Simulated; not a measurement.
# Charge states of Cu_B in BN

Cu on a B site (Cu_B) in BN (F4̄3m), in a supercell of 128 atoms. The energies are r²SCAN results of an electronic-structure code. Formation energies are given with chemical potentials of the pure elements. For B that is the B-rich limit. Other conditions shift all charge states alike, by an amount that depends on the compounds of Cu too. Each straight piece belongs to one charge state, whose charge is the slope; dots mark the transition levels.

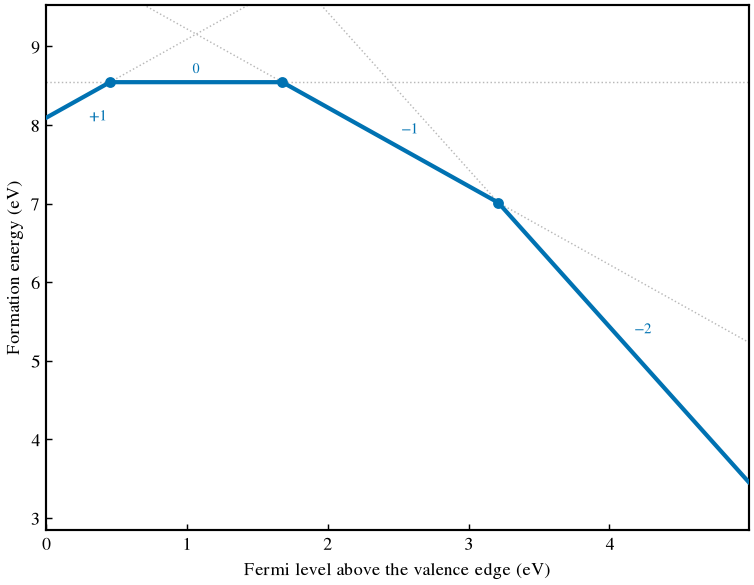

## Questions

1. Which charge state is the lowest with the Fermi level 2.0 eV above the valence edge, and what does the defect cost there?
2. Where is the level ε(0/−1)?
3. Does it act as a donor or an acceptor when the Fermi level is in the middle of the gap?

## Answers

1. −1, at 8.22 eV.
2. 1.68 eV above the valence edge, which is 3.31 eV below the conduction edge.
3. As an acceptor: it is negatively charged.

Charge states from +1 to −2 were run. The corrections for finite cell size reach 0.84 eV. The gap is 4.99 eV in r²SCAN, as a rule still less than the measured one. The chemical potential of Cu is that of the pure element; where a compound with the host's elements holds it more firmly, the true limit is lower, which raises all these energies alike and leaves the levels alone.

Unless a measurement is named, the values are calculated.

Wall times in the study that this comes from, which may hold more runs than are used here, all on 4 threads of Arm Neoverse V1, shared host:

| run | level | formula | atoms | charge | k-mesh | cutoff | runs | wall time |
| --- | --- | --- | --- | --- | --- | --- | --- | --- |
| relaxation of atoms | r2SCAN | CuB63N64 | 128 | -2 | 1×1×1 | 500 eV | 1 | 4.1 min |
| relaxation of atoms | r2SCAN, spin-polarised | CuB63N64 | 128 | -1 | 1×1×1 | 500 eV | 1 | 11 min |
| relaxation of atoms | r2SCAN | CuB63N64 | 128 | 0 | 1×1×1 | 500 eV | 1 | 6.3 min |
| relaxation of atoms | r2SCAN, spin-polarised | CuB63N64 | 128 | 0 | 1×1×1 | 500 eV | 1 | 11 min |
| relaxation of atoms | r2SCAN, spin-polarised | CuB63N64 | 128 | +1 | 1×1×1 | 500 eV | 2 | 7.2 to 8.5 min each |
| relaxation of atoms | r2SCAN | BN | 128 | 0 | 1×1×1 | 500 eV | 1 | 82 s |
| SCF and bands | r2SCAN | BN | 2 | 0 | 13×13×13 | 500 eV | 2 | 2.3 to 2.4 s each |
| SCF, from a saved state | r2SCAN | CuB63N64 | 128 | -2 | 2×2×2 | 500 eV | 1 | 3.6 min |
| SCF, from a saved state | r2SCAN | CuB63N64 | 128 | 0 | 2×2×2 | 500 eV | 5 | 3.2 to 4.2 min each |
| SCF and fields at the nuclei, from a saved state | r2SCAN, spin-polarised | CuB63N64 | 128 | -1 | 2×2×2 | 500 eV | 1 | 9.1 min |
| SCF and fields at the nuclei, from a saved state | r2SCAN, spin-polarised | CuB63N64 | 128 | 0 | 2×2×2 | 500 eV | 1 | 9.7 min |
| SCF and fields at the nuclei, from a saved state | r2SCAN, spin-polarised | CuB63N64 | 128 | +1 | 2×2×2 | 500 eV | 2 | 9 to 9.1 min each |
| SCF | r2SCAN | BN | 128 | 0 | 2×2×2 | 500 eV | 1 | 95 s |
| place-levels (post-processing) | r2SCAN | CuB63N64 | 128 | 0 | – | – | 1 | 1.5 s |

Each time is that of one step. Some steps read the files of earlier runs, which need not all be listed here.
